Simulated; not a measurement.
# States layer by layer in 1T-BiSBr monolayer

The density of states of 1T-BiSBr monolayer, projected onto the atoms of each layer (PBE-D3(BJ), 30 × 30 k-points in the plane). Symbols along the top name the layers, the dashed line is the valence edge. The brightest or darkest 1 % of values share one colour.

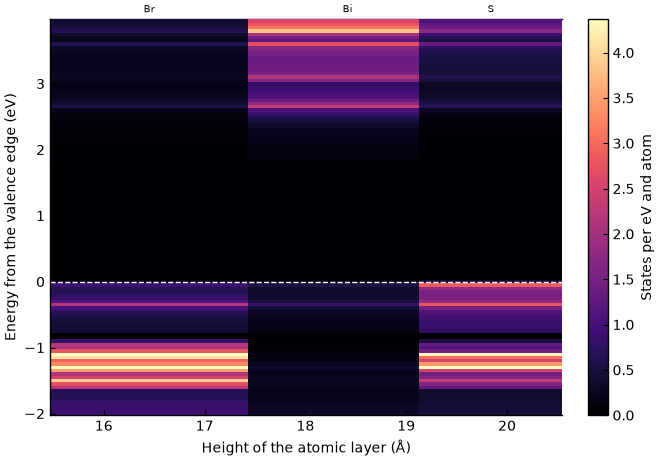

On this mesh of k-points the gap is 1.83 eV, and no layer has states in it. In the top 1 eV of the valence band the S layer at 19.8 Å has the most states per atom (1.14 per eV), in the lowest 1 eV of the conduction band the Bi layer at 18.4 Å (0.58). Spin–orbit coupling is left out. Whether such a sheet can be made isn't tested here.

Values given without a source come from calculations.

Measured cost: 30 s on 4 threads of Arm Neoverse V2, shared host (SCF, bands and DOS, PBE-D3(BJ), BiSBr, 3 atoms, k-mesh 30×30×1, cutoff 420 eV).
